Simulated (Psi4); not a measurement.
# KI (Potassium Iodide): HF/def2-TZVPP (density fitting, core potential)

What is the electrostatic solvation energy at fixed shape (C-PCM, chloroform) of KI (Potassium Iodide) at HF/def2-TZVPP (density fitting, core potential)? 

Program for the calculation: Psi4 1.11.

3 further runs of the same task are left out: 2 that didn't finish, 1 set aside as unsound or not needed.

**1. Starting point**

KI: 2 atoms, total charge 0, spin state singlet. SMILES: `[K][I]`. Geometry: the measured bond length.

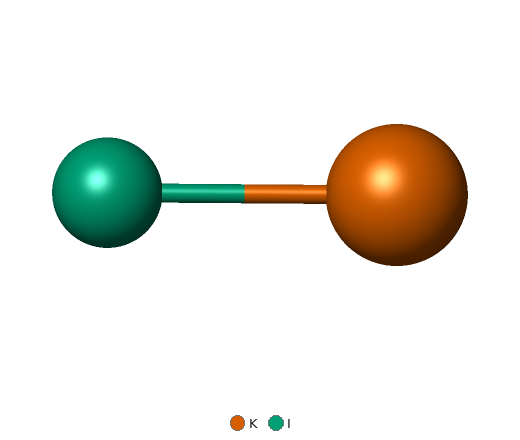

The structure, seen from a chosen angle (potassium orange, iodine teal).

**2. The energy at HF/def2-TZVPP (density fitting, core potential)**

Contents of run.py:

```python
import psi4

psi4.set_memory(1600000000)
psi4.set_num_threads(1)
psi4.core.set_output_file('output.dat', False)

mol = psi4.geometry("""
0 1
K
I 1 3.047844
symmetry c1
""")

psi4.set_options({
    'basis': 'def2-TZVPP',
    'scf_type': 'disk_df',
})

e_tot = psi4.energy('scf')
print(f'total energy {e_tot:.8f} hartree = {e_tot * 27.211386:.5f} eV')
for k, v in sorted(psi4.core.scalar_variables().items()):
    print(f'{k:45s} {v:18.10f}')
```

Launch:

```
python run.py
```

output.dat, shortened:

```text
[...]
    !!!  WARNING: ECP capability is in beta. Please check occupations closely.  !!!
[...]
  Running in c1 symmetry.
[...]
  Nuclear repulsion =   82.471141918106710
[...]
  Multiplicity = 1
[...]
  Nalpha       = 22
  Nbeta        = 22
[...]
    Number of basis functions: 83
[...]
   @DF-RHF iter   1:  -895.72695761156024   -3.10848e+00   7.78802e-03 DIIS/ADIIS
[...]
   @DF-RHF iter   7:  -895.90800885787303   -1.27228e-07   8.38348e-07 DIIS
[...]
    Orbital Energies [Eh]
    ---------------------
    Doubly Occupied:
       1A   -133.549379     2A    -14.506571     3A    -11.536275
       4A    -11.536275     5A    -11.536132     6A     -7.623699
       7A     -5.472228     8A     -5.471768     9A     -5.471768
      10A     -2.166407    11A     -2.166061    12A     -2.166061
      13A     -2.165556    14A     -2.165556    15A     -1.766956
      16A     -0.975339    17A     -0.975339    18A     -0.975152
      19A     -0.771380    20A     -0.299475    21A     -0.286858
      22A     -0.286858
[...]
  @DF-RHF Final Energy:  -895.90800885787303
   => Energetics <=
    Nuclear Repulsion Energy =             82.4711419181067100
    One-Electron Energy =               -1509.0158451744223385
    Two-Electron Energy =                 530.6366943984426143
    Total Energy =                       -895.9080088578730283
[...]
 Multipole Moments:
 ------------------------------------------------------------------------------------
     Multipole            Electronic (a.u.)      Nuclear  (a.u.)        Total (a.u.)
 ------------------------------------------------------------------------------------
 L = 1.  Multiply by 2.5417464519 to convert [e a0] to [Debye]
 Dipole X            :         -0.0000002            0.0000000           -0.0000002
 Dipole Y            :         -0.0000001            0.0000000           -0.0000001
 Dipole Z            :         45.3533606          -49.9014529           -4.5480923
 Magnitude           :                                                    4.5480923
[...]
```

Standard output:

```text
total energy -895.90800886 hartree = -24378.89865 eV
CURRENT ENERGY                                   -895.9080088579
CURRENT REFERENCE ENERGY                         -895.9080088579
DD SOLVATION ENERGY                                 0.0000000000
HF KINETIC ENERGY                                 712.9283169754
HF POTENTIAL ENERGY                             -1608.8363258333
HF TOTAL ENERGY                                  -895.9080088579
HF VIRIAL RATIO                                     2.2566593128
NUCLEAR REPULSION ENERGY                           82.4711419181
ONE-ELECTRON ENERGY                             -1509.0158451744
PCM POLARIZATION ENERGY                             0.0000000000
PE ENERGY                                           0.0000000000
SCF ITERATION ENERGY                             -895.9080088579
SCF ITERATIONS                                      7.0000000000
SCF TOTAL ENERGY                                 -895.9080088579
TWO-ELECTRON ENERGY                               530.6366943984
```

Wall time 1.3 s (1 thread of AMD EPYC 9R45 (Zen 5), shared host); peak memory 0.23 GiB.

**3. The energy at HF/def2-TZVPP (density fitting, core potential, C-PCM chloroform)**

Contents of ik.xyz:

```xyz
2
IK
K      0.000000     0.000000     0.000000
I      0.000000     0.000000     3.047844
```

Contents of run.py:

```python
import psi4

psi4.set_memory('1600 MB')
psi4.set_num_threads(1)
psi4.core.set_output_file('psi4.out', False)

with open('ik.xyz') as f:
    atoms = ''.join(f.readlines()[2:])
molecule = psi4.geometry('0 1\n' + atoms + 'symmetry c1')

psi4.set_options({
    'basis': 'def2-TZVPP',
    'scf_type': 'disk_df',
    'pcm': True,
})
psi4.pcm_helper("""
  Units = Angstrom
  Medium {
    SolverType = CPCM
    Solvent = Chloroform
  }
  Cavity {
    Type = GePol
    RadiiSet = UFF
    Scaling = False
    Area = 0.4
    Mode = Implicit
  }
""")

energy_value = psi4.energy('hf')
print('E =', round(energy_value, 9))
```

Launch:

```
python run.py
```

psi4.out:

```text
[...]
    !!!  WARNING: ECP capability is in beta. Please check occupations closely.  !!!
[...]
  Running in c1 symmetry.
[...]
  Nuclear repulsion =   82.471141918106710
[...]
  Multiplicity = 1
[...]
  Nalpha       = 22
  Nbeta        = 22
[...]
    Number of basis functions: 83
[...]
   @DF-RHF iter   1:  -895.78861970350908   -3.15718e+00   7.73204e-03 ADIIS/DIIS
[...]
   @DF-RHF iter   7:  -895.96030397274035   -1.40780e-08   2.74906e-07 DIIS
[...]
    Orbital Energies [Eh]
    ---------------------
    Doubly Occupied:
       1A   -133.482733     2A    -14.440112     3A    -11.469860
       4A    -11.469860     5A    -11.469821     6A     -7.652788
       7A     -5.501087     8A     -5.501087     9A     -5.501044
      10A     -2.195177    11A     -2.195141    12A     -2.195140
      13A     -2.195044    14A     -2.195044    15A     -1.700409
      16A     -0.913314    17A     -0.907526    18A     -0.907526
      19A     -0.802050    20A     -0.327101    21A     -0.322157
      22A     -0.322157
[...]
  @DF-RHF Final Energy:  -895.96030397274035
   => Energetics <=
    Nuclear Repulsion Energy =             82.4711419181067100
    One-Electron Energy =               -1509.0036718496896810
    Two-Electron Energy =                 530.6315840607127257
    PCM Polarization Energy =              -0.0593581018700876
    Total Energy =                       -895.9603039727403484
[...]
 Multipole Moments:
 ------------------------------------------------------------------------------------
     Multipole            Electronic (a.u.)      Nuclear  (a.u.)        Total (a.u.)
 ------------------------------------------------------------------------------------
 L = 1.  Multiply by 2.5417464519 to convert [e a0] to [Debye]
 Dipole X            :         -0.0000001            0.0000000           -0.0000001
 Dipole Y            :          0.0000001            0.0000000            0.0000001
 Dipole Z            :         44.4933281          -49.9014529           -5.4081248
 Magnitude           :                                                    5.4081248
[...]
```

On the terminal:

```text
E = -895.960303973
```

Run time: 1.7 s. Hardware: 1 thread of AMD EPYC 9R45 (Zen 5), shared host; peak memory 0.23 GiB.

**4. Outcome**

Level: HF/def2-TZVPP (density fitting, core potential).

| quantity | value |
| --- | --- |
| gas phase: total energy | -895.90801 Eh |
| gas phase: dipole moment | 11.56 D |
| gas phase: HOMO energy | -7.81 eV |
| gas phase: LUMO energy | -0.31 eV |
| gas phase: HOMO–LUMO gap | 7.50 eV |
| C-PCM, chloroform: total energy | -895.96030 Eh |
| C-PCM, chloroform: dipole moment | 13.75 D |
| C-PCM, chloroform: HOMO energy | -8.77 eV |
| C-PCM, chloroform: LUMO energy | 0.61 eV |
| C-PCM, chloroform: HOMO–LUMO gap | 9.38 eV |
| C-PCM, chloroform: solvent term in the energy | -155.8 kJ/mol |
| energy change from gas to solvent at fixed shape | -1.423 eV |

In words: The solvent model (C-PCM, chloroform) lowers the energy by 1.42 eV (−33 kcal/mol) at the same shape. It holds the electrostatic part alone, without cavity or dispersion terms.
